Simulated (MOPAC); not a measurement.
BSiH4SBr: property calculation

- system: BSiH4SBr, SMILES S[SiH2]BBr
- method: PM6, closed shell (MOPAC 23.2.5)

The geometry was optimised with PM6.

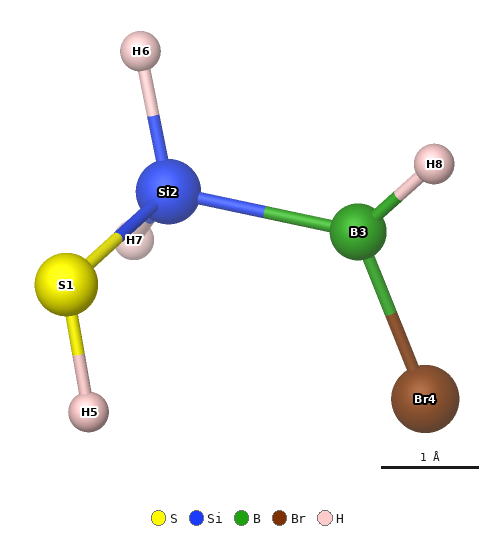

Figure 1. The structure as given in the input (ball-and-stick view, seen at a tilt; atoms are numbered from 1 in the order of the input). Bond lengths as drawn: B–Br 1.92 Å, B–H 1.19 Å, B–Si 2.05 Å, H–S 1.36 Å, H–Si 1.48 Å and S–Si 2.15 Å.

### Input file (mol.mop)
```
PM6 1SCF ENPART DISP BONDS THREADS=1 AUX(PRECISION=6)
BBrH4SSi properties

S 0.000000 1 0.000000 1 0.000000 1
Si 2.152584 1 0.000000 1 0.000000 1
B 2.603033 1 1.995839 1 0.000000 1
Br 2.539922 1 2.942939 1 1.669126 1
H -0.286657 1 0.509036 1 1.225220 1
H 2.568311 1 -0.652892 1 -1.263336 1
H 2.766427 1 -0.674676 1 1.164651 1
H 2.877054 1 2.677650 1 -0.938152 1
```

Run on 1 thread of Intel Xeon (Granite Rapids), 192 GiB of memory available, shared host.

Launch command:
```bash
mopac mol.mop
```

### What the program printed
```
MOPAC v23.2.5
PM6 CALCULATION RESULTS

 *  PM6        - The PM6 Hamiltonian to be used
 *  1SCF       - DO 1 SCF AND THEN STOP
 *  THREADS=1  - MULTI-THREADING NOT USED
 *  AUX        - OUTPUT AUXILIARY INFORMATION
 *  ENPART     - ENERGY TO BE PARTITIONED INTO COMPONENTS
 *  DISP       - PRINT DISPERSION AND HYDROGEN BOND ENERGIES
 *  BONDS      - FINAL BOND-ORDER MATRIX TO BE PRINTED
PM6 1SCF ENPART DISP BONDS THREADS=1 AUX(PRECISION=6)
 BBrH4SSi properties

   ATOM   CHEMICAL          X               Y               Z
  NUMBER   SYMBOL      (ANGSTROMS)     (ANGSTROMS)     (ANGSTROMS)

     1       S          0.00000000  *   0.00000000  *   0.00000000  *
     2      Si          2.15258400  *   0.00000000  *   0.00000000  *
     3       B          2.60303300  *   1.99583900  *   0.00000000  *
     4      Br          2.53992200  *   2.94293900  *   1.66912600  *
     5       H         -0.28665700  *   0.50903600  *   1.22522000  *
     6       H          2.56831100  *  -0.65289200  *  -1.26333600  *
     7       H          2.76642700  *  -0.67467600  *   1.16465100  *
     8       H          2.87705400  *   2.67765000  *  -0.93815200  *

          CARTESIAN COORDINATES

    NO.       ATOM           X           Y           Z

     1         S          0.0000      0.0000      0.0000
     2        Si          2.1526      0.0000      0.0000
     3         B          2.6030      1.9958      0.0000
     4        Br          2.5399      2.9429      1.6691
     5         H         -0.2867      0.5090      1.2252
     6         H          2.5683     -0.6529     -1.2633
     7         H          2.7664     -0.6747      1.1647
     8         H          2.8771      2.6777     -0.9382

           Empirical Formula: H4 S Si B Br  =     8 atoms

      MOLECULAR POINT GROUP   :   C1

      RHF CALCULATION, NO. OF DOUBLY OCCUPIED LEVELS = 12

 -------------------------------------------------------------------------------
 PM6 1SCF ENPART DISP BONDS THREADS=1 AUX(PRECISION=6)
 BBrH4SSi properties

     1SCF WAS SPECIFIED, SO BFGS WAS NOT USED
     SCF FIELD WAS ACHIEVED

                              PM6 CALCULATION

          FINAL HEAT OF FORMATION =         17.90926 KCAL/MOL =      74.93233 KJ/MOL

          TOTAL ENERGY            =     -13479.84017 KCAL/MOL = ELECTRONIC ENERGY + CORE-CORE REPULSION
          ENERGY OF ATOMS         =      13497.74943 KCAL/MOL
                              SUM =         17.90926 KCAL/MOL
          DISPERSION ENERGY       =          0.00000 KCAL/MOL
                              SUM =         17.90926 KCAL/MOL = FINAL HEAT OF FORMATION

          TOTAL ENERGY            =       -584.54119 EV
          ELECTRONIC ENERGY       =      -1582.40239 EV
          CORE-CORE REPULSION     =        997.86120 EV
          COSMO AREA              =        144.04 SQUARE ANGSTROMS
          COSMO VOLUME            =        140.75 CUBIC ANGSTROMS

          IONIZATION POTENTIAL    =          9.055355 EV
          HOMO LUMO ENERGIES (EV) =         -9.055 -1.555
          NO. OF FILLED LEVELS    =         12
          MOLECULAR WEIGHT        =        154.8911         POINT GROUP:  C1

          MOLECULAR DIMENSIONS (Angstroms)

            Atom       Atom       Distance
            H     6   Br     4     4.64006
            H     8    H     5     4.39383
            S     1    H     7     2.87684

          SCF CALCULATIONS        =          1

          WALL-CLOCK TIME         =      0.008 SECONDS
          COMPUTATION TIME        =      0.007 SECONDS

   ATOM   CHEMICAL          X               Y               Z
  NUMBER   SYMBOL      (ANGSTROMS)     (ANGSTROMS)     (ANGSTROMS)

     1       S          0.00000000  *   0.00000000  *   0.00000000  *
     2      Si          2.15258400  *   0.00000000  *   0.00000000  *
     3       B          2.60303300  *   1.99583900  *   0.00000000  *
     4      Br          2.53992200  *   2.94293900  *   1.66912600  *
     5       H         -0.28665700  *   0.50903600  *   1.22522000  *
     6       H          2.56831100  *  -0.65289200  *  -1.26333600  *
     7       H          2.76642700  *  -0.67467600  *   1.16465100  *
     8       H          2.87705400  *   2.67765000  *  -0.93815200  *

                             CARTESIAN COORDINATES

   1    S        0.000000000     0.000000000     0.000000000
   2   Si        2.152584000     0.000000000     0.000000000
   3    B        2.603033000     1.995839000     0.000000000
   4   Br        2.539922000     2.942939000     1.669126000
   5    H       -0.286657000     0.509036000     1.225220000
   6    H        2.568311000    -0.652892000    -1.263336000
   7    H        2.766427000    -0.674676000     1.164651000
   8    H        2.877054000     2.677650000    -0.938152000

           Empirical Formula: H4 S Si B Br  =     8 atoms

      MOLECULAR POINT GROUP   :   C1

                  EIGENVALUES
 -30.29080 -27.33441 -18.88875 -16.87873 -13.89865 -12.86073 -11.81921 -11.52176
 -11.37004 -10.44672  -9.86339  -9.05536  -1.55521  -1.04406  -0.48064  -0.04086
   0.23890   0.65197   0.82435   1.05977   1.17317   1.60134   1.70168   1.88889
   1.95134   2.38649   3.33708   3.75409   4.11553   4.72727 113.86387 113.89944
 113.95082 114.05328 114.06609

              NET ATOMIC CHARGES AND DIPOLE CONTRIBUTIONS

  ATOM NO.   TYPE          CHARGE      No. of ELECS.   s-Pop       p-Pop       d-Pop
    1          S          -0.475221        6.4752     1.90840     4.45718     0.10964
    2         Si           0.403705        3.5963     1.23930     1.79945     0.55754
    3          B          -0.035353        3.0354     1.22714     1.80822
    4         Br          -0.194881        7.1949     1.97692     5.21387     0.00409
    5          H           0.221576        0.7784     0.77842
    6          H           0.010040        0.9900     0.98996
    7          H           0.004569        0.9954     0.99543
    8          H           0.065565        0.9344     0.93444
 DIPOLE           X         Y         Z       TOTAL
 POINT-CHG.     2.140    -1.755    -0.589     2.830
 HYBRID        -1.010     0.927     0.501     1.460
 SUM            1.130    -0.828    -0.088     1.404

          ATOMIC ORBITAL ELECTRON POPULATIONS

     Atom    s        px        py        pz      x^2-y^2     xz        z^2       yz        xy
    1  S   1.90840   1.39575   1.76547   1.29596   0.01961   0.00746   0.04524   0.02749   0.00985
    2 Si   1.23930   0.43033   0.62758   0.74153   0.11472   0.10178   0.11258   0.12973   0.09873
    3  B   1.22714   0.19902   0.87397   0.73523
    4 Br   1.97692   1.85891   1.83300   1.52195   0.00044   0.00030   0.00171   0.00149   0.00016
    5  H   0.77842
    6  H   0.98996
    7  H   0.99543
    8  H   0.93444

          BONDING CONTRIBUTION OF EACH M.O.

  0.6601  0.2260  1.5315  1.6784  1.7491  1.6116  1.6406  1.2518  0.8595  1.0356
  0.6522  1.2572 -0.6588 -1.7845 -0.8266 -0.4402 -0.5609 -0.4807 -0.3270 -0.1567
 -0.1705 -0.8074 -0.0075 -0.0995 -0.1119 -0.7382 -1.6738 -1.6524 -1.7511 -1.8936
 -0.0007 -0.0060 -0.0046 -0.0002 -0.0006

            (VALENCIES)   BOND ORDERS

     1  S     (2.049)     2 Si 1.028     5  H 0.929     3  B 0.053     7  H 0.017     6  H 0.012

     2 Si     (3.921)     1  S 1.028     6  H 0.955     7  H 0.954     3  B 0.899     4 Br 0.045     8  H 0.020
                          5  H 0.019

     3  B     (3.056)     4 Br 1.113     8  H 0.961     2 Si 0.899     1  S 0.053     7  H 0.017     6  H 0.014

     4 Br     (1.181)     3  B 1.113     2 Si 0.045

     5  H     (0.951)     1  S 0.929     2 Si 0.019

     6  H     (1.000)     2 Si 0.955     3  B 0.014     1  S 0.012

     7  H     (1.000)     2 Si 0.954     3  B 0.017     1  S 0.017

     8  H     (0.996)     3  B 0.961     2 Si 0.020

            For more detail of energy partitioning, add keyword 'LARGE'

                    Total contribution from hydrogen bonds:         0.000 disp.:    0.000 Tot:     0.000 kcal/mol

***  SUMMARY OF ENERGY PARTITION  ***
 ---------------------------------------
     ONE-CENTER TERMS

 ELECTRON-NUCLEAR  (ONE-ELECTRON)         -814.7603 EV
 ELECTRON-ELECTRON (TWO-ELECTRON)          297.9720 EV

 TOTAL OF ONE-CENTER TERMS                -516.7883 EV
 ---------------------------------------
     TWO-CENTER TERMS

 RESONANCE ENERGY                          -59.1930 EV
 EXCHANGE ENERGY                           -28.2205 EV

 EXCHANGE + RESONANCE ENERGY:              -87.4135 EV

 ELECTRON-ELECTRON REPULSION               944.1938 EV
 ELECTRON-NUCLEAR ATTRACTION             -1922.3944 EV
 NUCLEAR-NUCLEAR REPULSION                 997.8612 EV

 TOTAL ELECTROSTATIC INTERACTION            19.6606 EV

 GRAND TOTAL OF TWO-CENTER TERMS           -67.7529 EV
 ---------------------------------------
 ETOT (EONE + ETWO)                       -584.5412 EV

 *                    *
 * JOB ENDED NORMALLY *
 *                    *

 TOTAL JOB TIME:             0.01 SECONDS

 == MOPAC DONE ==
```

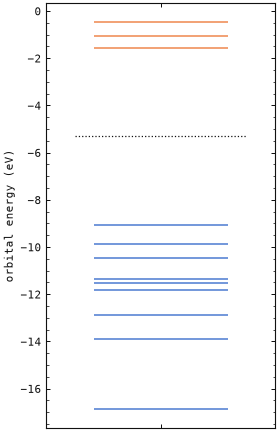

Figure 2. Orbital energies near the frontier; the dotted line parts filled from empty levels, and levels within 0.02 eV of each other stand side by side. Highest filled −9.06 eV, lowest empty −1.56 eV, 7.50 eV apart.

### Key numbers

```csv
quantity,value
outcome,converged
total energy,−21.481493 hartree
dispersion energy,0.000000 hartree
heat of formation,17.91 kcal/mol
basis functions,35
HOMO,−9.05 eV
LUMO,−1.55 eV
dipole moment,1.40 D
peak memory,0.07 GiB
```

MOPAC's energies along a path are heats of formation.
